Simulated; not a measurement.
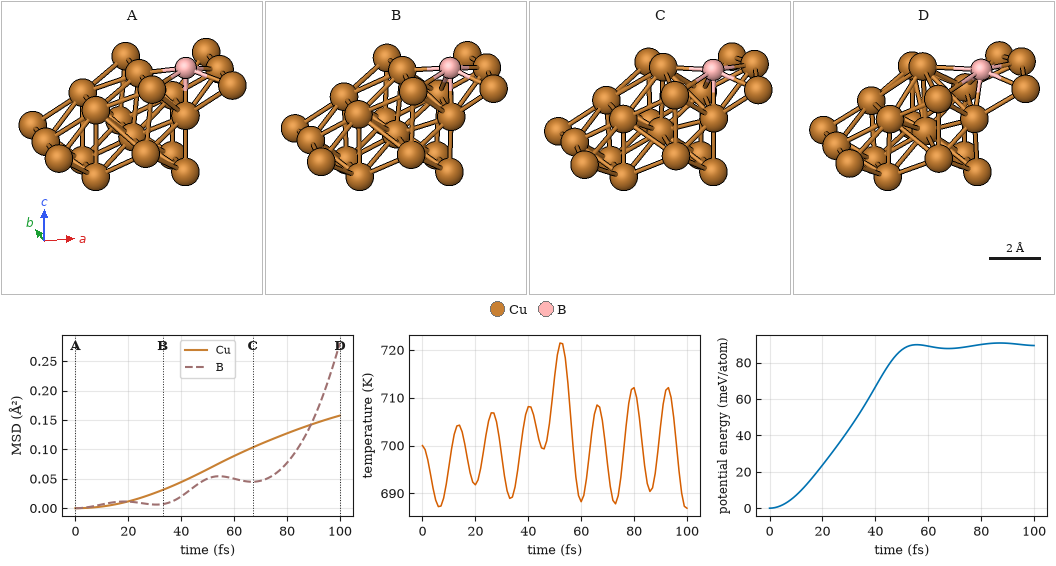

First-principles dynamics of B on Cu(110) (17 atoms in the cell), 100 fs long. Frames (A at 0 fs, B at 33 fs, C at 67 fs, D at 100 fs) and the history of the run. The picture is a ball-and-stick view of the simulation cell, with the vacuum cut short, seen slightly off an axis. Bonds to atoms that aren't drawn are left out.

These are results of an electronic-structure code, DFT PBE-D3(BJ), scalar-relativistic, plane waves, PAW, not measurements. Settings: plane-wave cutoff 420 eV; k-point mesh 2 × 3 × 1; Fermi-Dirac smearing 0.05 eV; 4 atoms held fixed; Nosé-Hoover thermostat (NVT); set temperature 700 K; time step 1 fs; thermostat time 3.0 fs.

### What do the frames and curves show?

Over the second half the temperature averages 701 K (spread ±10 K). The potential energy in the second half lies on average 89.3 meV per atom above the first frame. Root-mean-square distances from the starting positions over the second half, with the common drift of all atoms taken out: Cu 0.34 Å, B 0.31 Å. The run lasts only 100 fs, too short to tell vibration from diffusion. The conserved quantity stays between 0 and 0.034 meV per atom of its start. A straight-line fit has a slope that amounts to +0.017 meV per atom over 100 fs (under 0.1 % of the mean kinetic energy), its mean offset in the second half is under 0.1 %, and the ripple about the line is 0.8 % of the kinetic energy's fluctuation. With a drift under 2 % and a ripple under 7 %, the integration is accurate. The thermostat's time constant is so short that it disturbs the motion.

Limits of the set-up: the k-point mesh may be coarse for a cell with partly filled bands; the periodic images lie only 5.1 Å apart, so the values are limited by the cell's size.

PAW datasets: the set soft_1.

The PBE-D3(BJ) dynamics run behind this (17 atoms in its input) needed 15 min of wall time on 4 threads of Intel Xeon Platinum 8259CL (Skylake/Cascade Lake), with a peak memory of 2 GiB. Launch command: `dft run input.yaml --threads 4 --pin off --max-ram 10240MiB --backend cpu --events-out ev --progress --plain --runs-dir out`. The host was shared, so the time is rough. The program was a development build.
